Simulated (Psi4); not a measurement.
**CCSD/def2-SVPD run of P4 (SMILES P12P3P1P23)**

Aim: the vertical ionisation energy of P4 at CCSD/def2-SVPD, from 2 runs. 

Program for the calculation: Psi4 1.11.

3 further runs of the same task are left out: 3 set aside as unsound or not needed.

## Step 1: The molecule

P4: 4 atoms, total charge 0, spin state singlet. SMILES: `P12P3P1P23`. The shape is that of a PBE0-D4/def2-TZVP optimisation.

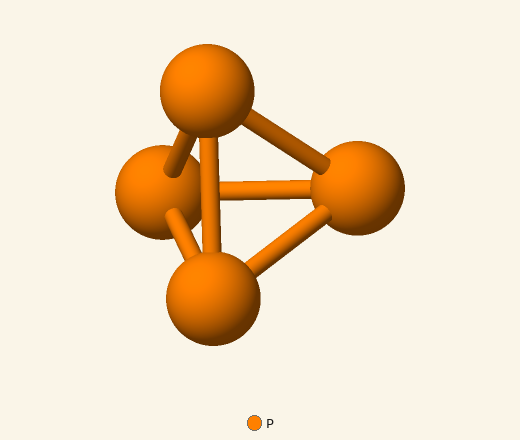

The structure, seen from a chosen angle (phosphorus orange).

## Step 2: A single-point energy at CCSD/def2-SVPD

The input, p4.inp:

```
memory 1600 MB

molecule {
  P     -0.724800    -0.100000     1.119400
  P      1.294900     0.109800     0.315700
  P     -0.185000    -1.091700    -0.749800
  P     -0.385100     1.081900    -0.685200
  units angstrom
  symmetry c1
}

set basis def2-SVPD
set puream true
set e_convergence 1e-09
set d_convergence 1e-08
set scf_type pk
set num_frozen_docc 20

result, w = energy('ccsd', return_wfn=True)
```

Launch:

```
$ psi4 p4.inp p4.out -n 1
```

p4.out:

```text
[...]
  Running in c1 symmetry.
[...]
  Nuclear repulsion =  327.132424195368571
[...]
  Multiplicity = 1
[...]
  Nalpha       = 30
  Nbeta        = 30
[...]
    Number of basis functions: 96
[...]
   @RHF iter   1: -1362.54122495328420    6.00952e-02   1.39717e-03 DIIS/ADIIS
[...]
   @RHF iter  10: -1362.55847564567148   -9.09495e-13   1.20106e-09 DIIS
[...]
    Orbital Energies [Eh]
    ---------------------
    Doubly Occupied:
       1A    -79.950249     2A    -79.950221     3A    -79.950218
       4A    -79.950217     5A     -7.518051     6A     -7.517717
       7A     -7.517715     8A     -7.517714     9A     -5.415779
      10A     -5.415115    11A     -5.415113    12A     -5.415112
      13A     -5.413813    14A     -5.413813    15A     -5.413759
      16A     -5.413759    17A     -5.413758    18A     -5.413574
      19A     -5.413573    20A     -5.413572    21A     -1.069173
      22A     -0.718560    23A     -0.718548    24A     -0.718544
      25A     -0.464796    26A     -0.392470    27A     -0.392459
      28A     -0.392454    29A     -0.358688    30A     -0.358685
[...]
  @RHF Final Energy: -1362.55847564567148
   => Energetics <=
    Nuclear Repulsion Energy =            327.1324241953685714
    One-Electron Energy =               -2538.5273622997474376
    Two-Electron Energy =                 848.8364624587075014
    Total Energy =                      -1362.5584756456714786
[...]
 Multipole Moments:
 ------------------------------------------------------------------------------------
     Multipole            Electronic (a.u.)      Nuclear  (a.u.)        Total (a.u.)
 ------------------------------------------------------------------------------------
 L = 1.  Multiply by 2.5417464519 to convert [e a0] to [Debye]
 Dipole X            :         -0.0000141           -0.0000000           -0.0000141
 Dipole Y            :         -0.0000070           -0.0000000           -0.0000070
 Dipole Z            :         -0.0000065            0.0000000           -0.0000065
 Magnitude           :                                                    0.0000170
[...]
      * MP2 total energy                      = -1363.037468374916216
[...]
      * CCSD total energy                     = -1363.059062268905564
[...]
```

Wall time 53 s (1 thread of Intel Xeon at 2.50GHz (Skylake/Cascade Lake), shared host); peak memory 0.68 GiB.

## Step 3: The doublet cation at the same level

The input, p4.xyz:

```xyz
4
P4
P     -0.724800    -0.100000     1.119400
P      1.294900     0.109800     0.315700
P     -0.185000    -1.091700    -0.749800
P     -0.385100     1.081900    -0.685200
```

The input, run_ase.py:

```python
import numpy as np
from ase.calculators.psi4 import Psi4
from ase.io import read

mol = read('p4.xyz')
calc = Psi4(atoms=mol, method='ccsd', basis='def2-SVPD', memory='1600MB', num_threads=1, charge=1, multiplicity=2, label='psi4-calc', reference='uhf')
calc.psi4.set_options({'puream': True, 'e_convergence': 1e-09, 'd_convergence': 1e-08, 'scf_type': 'pk', 'num_frozen_docc': 20, 'maxiter': 100})
mol.calc = calc

print(f'energy: {mol.get_potential_energy():.6f} eV')
```

Launch:

```
$ python run_ase.py
```

psi4-calc.dat:

```text
[...]
  Running in c1 symmetry.
[...]
  Nuclear repulsion =  327.132424195368571
[...]
  Multiplicity = 2
[...]
  Nalpha       = 30
  Nbeta        = 29
[...]
    Number of basis functions: 96
[...]
   @UHF iter   1: -1362.16866940899786    4.32651e-01   2.68180e-03 DIIS/ADIIS
[...]
   @UHF iter  48: -1362.23059814165686    1.97360e-10   9.05688e-09 DIIS
[...]
   @S^2 Observed:                7.772441058E-01
[...]
    Orbital Energies [Eh]
    ---------------------
    Alpha Occupied:
       1A    -80.190434     2A    -80.190411     3A    -80.190393
       4A    -80.190383     5A     -7.757770     6A     -7.757431
       7A     -7.757416     8A     -7.757403     9A     -5.657305
      10A     -5.657244    11A     -5.657144    12A     -5.657113
      13A     -5.653100    14A     -5.652428    15A     -5.652414
      16A     -5.652390    17A     -5.651012    18A     -5.650919
      19A     -5.650894    20A     -5.650766    21A     -1.317247
      22A     -0.975777    23A     -0.954784    24A     -0.954714
      25A     -0.685484    26A     -0.620112    27A     -0.620091
      28A     -0.619489    29A     -0.616264    30A     -0.584777
    Alpha Virtual:
[...]
  @UHF Final Energy: -1362.23059814165686
   => Energetics <=
    Nuclear Repulsion Energy =            327.1324241953685714
    One-Electron Energy =               -2524.4433897035269183
    Two-Electron Energy =                 835.0803673665014912
    Total Energy =                      -1362.2305981416570830
  UHF NO Occupations:
  HONO-2 :   28  A 1.9964016
  HONO-1 :   29  A 1.9962734
[...]
 Multipole Moments:
 ------------------------------------------------------------------------------------
     Multipole            Electronic (a.u.)      Nuclear  (a.u.)        Total (a.u.)
 ------------------------------------------------------------------------------------
 L = 1.  Multiply by 2.5417464519 to convert [e a0] to [Debye]
 Dipole X            :          0.0000480           -0.0000000            0.0000480
 Dipole Y            :          0.0000468           -0.0000000            0.0000468
 Dipole Z            :         -0.0000021            0.0000000           -0.0000021
 Magnitude           :                                                    0.0000670
[...]
      * MP2 total energy                      = -1362.681621123225796
[...]
      * CCSD total energy                     = -1362.710264079778426
```

On the terminal:

```text
energy: -37081.235035 eV
```

It took 2.7 min on 1 thread of Intel Xeon at 2.50GHz (Skylake/Cascade Lake), shared host; peak memory 0.67 GiB.

## Step 4: Summary of results

Level: CCSD/def2-SVPD, 20 core orbitals frozen.

```
                                                                  quantity           value
                                                  singlet P4: total energy  -1363.05906 Eh
                           singlet P4: HOMO energy (Hartree–Fock orbitals)        -9.76 eV
                           singlet P4: LUMO energy (Hartree–Fock orbitals)         2.41 eV
                         singlet P4: HOMO–LUMO gap (Hartree–Fock orbitals)        12.17 eV
                  singlet P4: correlation energy (20 core orbitals frozen)      -500.6 mEh
                                                 singlet P4: T1 diagnostic           0.019
                                              doublet cation: total energy  -1362.71026 Eh
doublet cation: HOMO energy (Hartree–Fock orbitals) (highest over α and β)       -15.66 eV
 doublet cation: LUMO energy (Hartree–Fock orbitals) (lowest over α and β)        -8.13 eV
              doublet cation: correlation energy (20 core orbitals frozen)      -479.7 mEh
                         doublet cation: ⟨S²⟩ of the reference determinant           0.777
                                             doublet cation: T1 diagnostic           0.031
                        vertical ionisation energy (to the doublet cation)        9.491 eV
```

What this shows: Removing an electron at fixed nuclei costs 9.49 eV (916 kJ/mol).
